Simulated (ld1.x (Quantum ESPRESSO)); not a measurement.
# Ba: generating and testing a PAW potential

Do these settings give a usable potential? It is generated, then checked for transferability, scattering, ghosts and hardness.

The numbers are computed with ld1.x (Quantum ESPRESSO) 7.5 (PBE, scalar-relativistic, spin-unpolarised reference atom).

**1. The atom and the settings**

Typed settings, in words:

- element: barium (Ba, Z = 56)
- type: PAW
- frozen core: [Kr] 4d10
- valence charge: 10
- reference configuration: 5s2 5p6 5d0 6s2 6p0
- partial waves: 5s (bound): rcut 2.25, rcutus 2.60 bohr; 6s (bound): rcut 2.25, rcutus 2.60 bohr; 5p (bound): rcut 2.65, rcutus 3.20 bohr; 6p (bound, empty): rcut 2.65, rcutus 3.20 bohr; 5d (bound, empty): rcut 3.10, rcutus 4.10 bohr; 5d channel at 1.2 Ry: rcut 3.10, rcutus 4.10 bohr
- local potential: all-electron potential smoothed inside 2.50 bohr (lloc = -1)
- core correction: Bessel-smoothed model core, default radius (core density twice the valence density)
- augmentation charge: PSQ, inside the norm-conserving radii

**2. The generation run**

Contents of Ba.in:

```
 &input
   title='Ba', zed=56., rel=1, dft='PBE', iswitch=3,
   config='[Xe] 5d0 6s2 6p0',
   nld=3, rlderiv=4.45, eminld=-4.0, emaxld=5.0, deld=0.02
 /
 &inputp
   pseudotype=3, lpaw=.true., tm=.true., lloc=-1, rcloc=2.50,
   nlcc=.true., new_core_ps=.true.,
   which_augfun='PSQ', rmatch_augfun_nc=.true.,
   file_pseudopw='Ba.UPF', file_wfcaegen='ae.wfc', file_wfcncgen='nc.wfc', file_beta='beta', file_chi='chi', file_wfcusgen='us.wfc'
 /
6
5S  1  0   2.00   0.00  2.25  2.60  0.0
6S  2  0   2.00   0.00  2.25  2.60  0.0
5P  2  1   6.00   0.00  2.65  3.20  0.0
6P  3  1   0.00   0.00  2.65  3.20  0.0
5D  3  2   0.00   0.00  3.10  4.10  0.0
5D  3  2   0.00   1.20  3.10  4.10  0.0
 &test
   configts(1)='5s2 5p6 5d0 6s2 6p0'
 /
```

On the command line:

```
ld1.x < Ba.in > Ba.out
```

The output, Ba.out (without the banner and most projector matrices):

```text
     Program LD1 v.7.5
     --------------------------- All-electron run ----------------------------

     Ba
     scalar relativistic calculation

     atomic number is 56.00
     dft =PBE   lsd =0 sic =0 latt =0  beta=0.20 tr2=1.0E-14
     Exchange-correlation= PBE
                           (   1   4   3   4   0   0   0)
     mesh =1251 r(mesh) =  99.44933 a.u. xmin = -7.00 dx = 0.01250
     1 Ry =  13.60569312 eV, c = 137.03599908

     n l     nl                  e(Ry)          e(Ha)          e(eV)
     1 0     1S 1( 2.00)     -2738.5853     -1369.2927    -37260.3516
     2 0     2S 1( 2.00)      -432.8599      -216.4299     -5889.3583
     2 1     2P 1( 6.00)      -388.1370      -194.0685     -5280.8732
     3 0     3S 1( 2.00)       -91.3707       -45.6853     -1243.1616
     3 1     3P 1( 6.00)       -77.0351       -38.5175     -1048.1154
     4 0     4S 1( 2.00)       -17.9264        -8.9632      -243.9009
     4 1     4P 1( 6.00)       -13.3031        -6.6515      -180.9974
     3 2     3D 1(10.00)       -56.2210       -28.1105      -764.9254
     5 0     5S 1( 2.00)        -2.4750        -1.2375       -33.6742
     5 1     5P 1( 6.00)        -1.3771        -0.6885       -18.7362
     4 2     4D 1(10.00)        -6.5915        -3.2957       -89.6816
     5 2     5D 1( 0.00)        -0.1483        -0.0742        -2.0184
     6 0     6S 1( 2.00)        -0.2374        -0.1187        -3.2298
     6 1     6P 1( 0.00)        -0.0914        -0.0457        -1.2431

     final scf error:  4.6E-15 reached in  24 iterations

     Etot =  -16271.136493 Ry,   -8135.568246 Ha, -221380.089882 eV

     Ekin =   17177.543448 Ry,    8588.771724 Ha,  233712.384758 eV
     Encl =  -39371.507813 Ry,  -19685.753907 Ha, -535676.653095 eV
     Eh   =    6317.763271 Ry,    3158.881635 Ha,   85957.548284 eV
     Exc  =    -394.935398 Ry,    -197.467699 Ha,   -5373.369828 eV

     normalization and overlap integrals

     s(1S/1S) =  1.000000  <r> =   0.0256  <r2> =    0.0009  r(max) =   0.0164
     s(2S/2S) =  1.000000  <r> =   0.1097  <r2> =    0.0142  r(max) =   0.0930
     s(2P/2P) =  1.000000  <r> =   0.0962  <r2> =    0.0113  r(max) =   0.0742
     s(3S/3S) =  1.000000  <r> =   0.2919  <r2> =    0.0974  r(max) =   0.2657
     s(3P/3P) =  1.000000  <r> =   0.2899  <r2> =    0.0975  r(max) =   0.2591
     s(4S/4S) =  1.000000  <r> =   0.6739  <r2> =    0.5124  r(max) =   0.6217
     s(4P/4P) =  1.000000  <r> =   0.7155  <r2> =    0.5822  r(max) =   0.6535
     s(3D/3D) =  1.000000  <r> =   0.2666  <r2> =    0.0839  r(max) =   0.2148
     s(5S/5S) =  1.000000  <r> =   1.6386  <r2> =    3.0189  r(max) =   1.4728
     s(5P/5P) =  1.000000  <r> =   1.9202  <r2> =    4.1873  r(max) =   1.6689
     s(4D/4D) =  1.000000  <r> =   0.8004  <r2> =    0.7442  r(max) =   0.6957
     s(5D/5D) =  1.000000  <r> =   3.5600  <r2> =   15.5520  r(max) =   2.4897
     s(6S/6S) =  1.000000  <r> =   4.7902  <r2> =   25.9466  r(max) =   4.1564
     s(6P/6P) =  1.000000  <r> =   6.4470  <r2> =   47.4223  r(max) =   5.4040

     ------------------------ End of All-electron run ------------------------

     --------------------- Generating PAW atomic setup --------------------

      Generating local potential from pseudized AE potential:
      Matching radius rcloc =   2.5000

      Local pseudo, rcloc= 2.521 Estimated cut-off energy=     3.94 Ry

      Computing core charge for nlcc:

       r > 1.19 : true rho core
      Core charge pseudized with two Bessel functions
      Integrated core pseudo-charge :  20.36
      Wfc-us  5S rcutus= 2.585  Estimated cut-off energy=     8.24 Ry
      Wfc-us  6S rcutus= 2.585  Estimated cut-off energy=    16.50 Ry
      Wfc-us  5P rcutus= 3.237  Estimated cut-off energy=     8.26 Ry
      Wfc-us  6P rcutus= 3.237  Estimated cut-off energy=    15.39 Ry
      Wfc-us  5D rcutus= 4.054  Estimated cut-off energy=     6.99 Ry
      Wfc-us  5D rcutus= 4.054  Estimated cut-off energy=     6.57 Ry

     Required augmentation: PSQ   radius:    4.100000

     Q pseudized with Bessel functions
     Expected ecutrho=      73.3967 due to l1=  0   l2=  2

     Estimated PAW energy = -436.043354 Ryd

     The PAW screened D coefficients
     4.41877     2.03205     0.00000     0.00000     0.00000     0.00000
     2.03205     0.85506     0.00000     0.00000     0.00000     0.00000
     0.00000     0.00000    -0.04036     0.58919     0.00000     0.00000
     0.00000     0.00000     0.58919     0.33874     0.00000     0.00000
     0.00000     0.00000     0.00000     0.00000    -0.03086     0.02500
     0.00000     0.00000     0.00000     0.00000     0.02500     0.18817

     The PAW descreened D coefficients (US)
     0.09356    -0.25563     0.00000     0.00000     0.00000     0.00000
    -0.25563    -0.28103     0.00000     0.00000     0.00000     0.00000
     0.00000     0.00000     1.01721    -0.14616     0.00000     0.00000
     0.00000     0.00000    -0.14616    -0.75030     0.00000     0.00000
     0.00000     0.00000     0.00000     0.00000     0.48439     0.65987
     0.00000     0.00000     0.00000     0.00000     0.65987     0.90032

     ------------------- End of pseudopotential generation -------------------

     [... the all-electron block is printed once more ...]


     Computing logarithmic derivative in   4.45229
     Computing logarithmic derivative in   4.45229
     Computing the partial wave expansion
     R is outside the sphere for l=    0 j= 0.00
     R is outside the sphere for l=    0 j= 0.00
     R is outside the sphere for l=    1 j= 0.00
     R is outside the sphere for l=    1 j= 0.00
     R is outside the sphere for l=    2 j= 0.00
     R is outside the sphere for l=    2 j= 0.00

     ---------------------- Testing the pseudopotential ----------------------

     Ba
     scalar relativistic calculation

     atomic number is 56.00   valence charge is 10.00
     dft = SLA  PW   PBX  PBC   lsd =0 sic =0 latt =0  beta=0.20 tr2=1.0E-14
     mesh =1251 r(mesh) =  99.44933 xmin = -7.00 dx = 0.01250

     n l     nl             e AE (Ry)        e PS (Ry)    De AE-PS (Ry)
     1 0     5S   1( 2.00)       -2.47501       -2.47498       -0.00003
     2 1     5P   1( 6.00)       -1.37708       -1.37706       -0.00002
     3 2     5D   1( 0.00)       -0.14835       -0.14834       -0.00001
     2 0     6S   1( 2.00)       -0.23738       -0.23738       -0.00001
     3 1     6P   1( 0.00)       -0.09137       -0.09137       -0.00000

     eps = 1.7E-15  iter =  6

     Etot =  -16271.136493 Ry,   -8135.568246 Ha, -221380.089882 eV
     Etotps =  -436.043351 Ry,    -218.021675 Ha,   -5932.672019 eV

     Ekin =      89.441162 Ry,      44.720581 Ha,    1216.909003 eV
     Encl =    -170.042578 Ry,     -85.021289 Ha,   -2313.547135 eV
     Ehrt =      39.493589 Ry,      19.746794 Ha,     537.337650 eV
     Ecxc =    -394.935524 Ry,    -197.467762 Ha,   -5373.371537 eV
     (Ecc =     -52.516763 Ry,     -26.258381 Ha,    -714.526957 eV)

     ---------------------- End of pseudopotential test ----------------------
```

Run time: 1.3 s. Hardware: 1 thread of Neoverse-V1, shared host. (Generation and the later configuration tests together.)

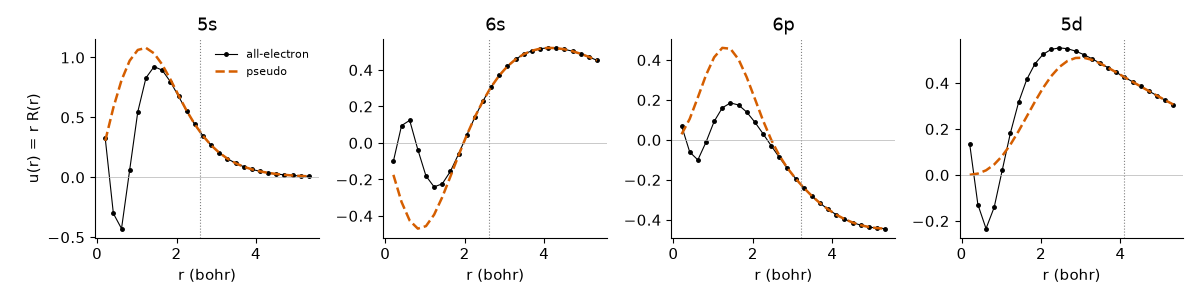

Bound waves of the atom and their pseudo partners (5s, 6s, 6p, 5d), with the matching radii dotted. The curves join 26 sampled radii, too few to resolve the innermost nodes.

**3. Configuration tests**

Contents of Ba.test.in:

```
 &input
   title='Ba', zed=56., rel=1, dft='PBE', iswitch=2,
   config='[Xe] 5d0 6s2 6p0'
 /
 &test
   file_pseudo='Ba.UPF', nconf=8,
   configts(1)='5s2 5p6 5d0 6s2 6p0',
   configts(2)='5s2 5p6 5d0 6s1 6p0',
   configts(3)='5s2 5p6 5d0 6s0 6p0',
   configts(4)='5s2 5p6 5d0 6s1.5 6p0',
   configts(5)='5s2 5p5 5d0 6s2 6p0',
   configts(6)='5s2 5p6 5d0 6s0 6p2',
   configts(7)='5s2 5p6 5d0 6s0 6p1',
   configts(8)='5s2 5p6 5d1 6s0 6p0'
 /
```

On the command line:

```
ld1.x < Ba.test.in > Ba.test.out
```

Ba.test.out, the pseudopotential blocks:

```text
     ---------------------- Testing the pseudopotential ----------------------

     Ba
     scalar relativistic calculation

     atomic number is 56.00   valence charge is 10.00
     dft =SLA  PW   PBX  PBC   lsd =0 sic =0 latt =0  beta=0.20 tr2=1.0E-14
     mesh =1251 r(mesh) =  99.44933 xmin = -7.00 dx = 0.01250

     n l     nl             e AE (Ry)        e PS (Ry)    De AE-PS (Ry)
     1 0     5S   1( 2.00)       -2.47501       -2.47498       -0.00003
     2 1     5P   1( 6.00)       -1.37708       -1.37706       -0.00002
     3 2     5D   1( 0.00)       -0.14835       -0.14834       -0.00001
     2 0     6S   1( 2.00)       -0.23738       -0.23738       -0.00001
     3 1     6P   1( 0.00)       -0.09137       -0.09137       -0.00000

     eps = 1.7E-15  iter =  6

     Etot =  -16271.136493 Ry,   -8135.568246 Ha, -221380.089881 eV
     Etotps =  -436.043351 Ry,    -218.021675 Ha,   -5932.672019 eV

     Ekin =      89.441162 Ry,      44.720581 Ha,    1216.909002 eV
     Encl =    -170.042578 Ry,     -85.021289 Ha,   -2313.547134 eV
     Ehrt =      39.493589 Ry,      19.746794 Ha,     537.337650 eV
     Ecxc =    -394.935524 Ry,    -197.467762 Ha,   -5373.371537 eV
     (Ecc =     -52.516763 Ry,     -26.258381 Ha,    -714.526957 eV)

     ---------------------- End of pseudopotential test ----------------------

     ---------------------- Testing the pseudopotential ----------------------

     Ba
     scalar relativistic calculation

     atomic number is 56.00   valence charge is 10.00
     dft =SLA  PW   PBX  PBC   lsd =0 sic =0 latt =0  beta=0.20 tr2=1.0E-14
     mesh =1251 r(mesh) =  99.44933 xmin = -7.00 dx = 0.01250

     n l     nl             e AE (Ry)        e PS (Ry)    De AE-PS (Ry)
     1 0     5S   1( 2.00)       -2.89147       -2.89047       -0.00099
     2 1     5P   1( 6.00)       -1.79045       -1.78971       -0.00074
     3 2     5D   1( 0.00)       -0.51980       -0.51957       -0.00023
     2 0     6S   1( 1.00)       -0.55743       -0.55736       -0.00007
     3 1     6P   1( 0.00)       -0.36654       -0.36659        0.00005

     eps = 5.5E-16  iter = 10

     Etot =  -16270.742401 Ry,   -8135.371201 Ha, -221374.727994 eV
     Etotps =  -435.649234 Ry,    -217.824617 Ha,   -5927.309791 eV
     dEtot_ae =       0.394091 Ry
     dEtot_ps =       0.394116 Ry,   Delta E=      -0.000025 Ry

     Ekin =      89.086492 Ry,      44.543246 Ha,    1212.083468 eV
     Encl =    -165.695234 Ry,     -82.847617 Ha,   -2254.398509 eV
     Ehrt =      35.629380 Ry,      17.814690 Ha,     484.762405 eV
     Ecxc =    -394.669871 Ry,    -197.334936 Ha,   -5369.757155 eV
     (Ecc =     -52.516763 Ry,     -26.258381 Ha,    -714.526957 eV)

     ---------------------- End of pseudopotential test ----------------------
```

6 tests gave no usable energy difference (5s2 5p6 5d0 6s0 6p0; 5s2 5p6 5d0 6s1.5 6p0; 5s2 5p5 5d0 6s2 6p0; 5s2 5p6 5d0 6s0 6p2; others); the test run stopped with "negative rho".

The tests as a table, with energies relative to 5s2 5p6 5d0 6s2 6p0.

```csv
valence configuration,charge,ΔE all-electron (eV),error AE − PS (meV)
5s2 5p6 5d0 6s1 6p0,+1,5.362,-0.3
```

**4. Does it scatter like the atom?**

Taken from the files of the generation run. The phase is arctan(r·u′/u) with u = r·R, unwrapped, with energies in Ry. A pole is an energy at which the radial function vanishes at the test radius. The pseudo phase is shifted by a multiple of π to meet the all-electron one at the reference energy. Levels narrower than the energy grid can be missing from the poles. Left out: s, p, where the overlap operator is not positive , so their phases aren't trusted. The last column is the largest difference on the grid between −1 and +1 Ry.

```tsv
channel	radius (bohr)	reference (Ry)	poles AE	poles PS	window around the reference with phases within 0.05 rad (Ry)	largest difference near zero (rad)
d	4.45	-0.15	0.07, 2.27	0.07, 2.21, 4.96	below 2.9	0.005
```

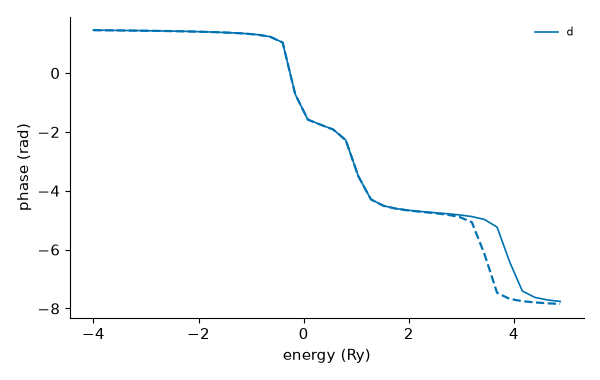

Phases by channel: all-electron solid, pseudo dashed.

**5. Cutoff and ghost test in a Bessel basis**

This step uses the generator's waves and projectors in a separate script. Basis: spherical Bessel functions vanishing at 20 bohr, q² up to the cutoff; potential fixed at the reference.

No cutoffs are read. The overlap operator is not positive in s, p (lowest eigenvalue -0.189), so the test is not defined there. The ghost test is not conclusive.

**6. Outcome**

| quantity | value |
| --- | --- |
| cutoffs | not determined |
| bound ghosts | not determined |
| largest test error (AE − PS) | -0.3 meV, for 5s2 5p6 5d0 6s1 6p0 (6 tests unsolved) |
| largest phase difference near zero energy, channels read | 0.005 rad |
| lowest eigenvalue of the overlap (Bessel basis) | -0.189 (p) |
| density cutoff estimated by the generator | 73 Ry |

The overlap operator is not positive definite in s, p, so a plane-wave run would break down once the basis is large enough. The worst unpolarised test, 5s2 5p6 5d0 6s1 6p0, is off by 0.3 meV on 5.4 eV; by total energies transferability rates as very good where solved. The test run broke off, so later configurations gave nothing; the verdict rests on few tests. No cutoffs are read. Ghosts could not be judged. Near zero energy the phases of the channels with partial waves that could be evaluated agree within 0.005 rad.
